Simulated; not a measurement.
# States layer by layer in F/Fe(110)

The density of states of F/Fe(110), projected onto the atoms of each layer (PBE, 7 × 7 k-points in the plane). Symbols along the top name the layers, the dashed line is the Fermi level. The brightest or darkest 1 % of values share one colour.

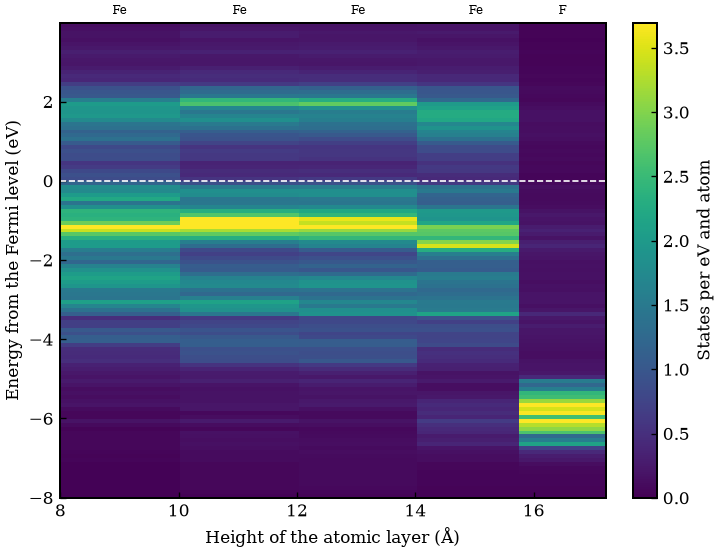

The filled F states in this window gather around −5.9 eV: 72 % of them lie within 0.75 eV of it. Within 1 eV of the Fermi level the Fe layer at 9.0 Å has the most states, 1.38 per eV and atom, and the F layer at 16.5 Å the fewest, 0.11. There is one F atom to 11.6 Å² of surface. F sits on the upper face alone. The lower face is bare.

Values given without a source come from calculations.

Cost of the run (relaxation of atoms and DOS, PBE, spin-polarised, Fe8F, 18 atoms, k-mesh 7×7×1, cutoff 420 eV): 16 min of wall time on 4 threads of Arm Neoverse V2, shared host.
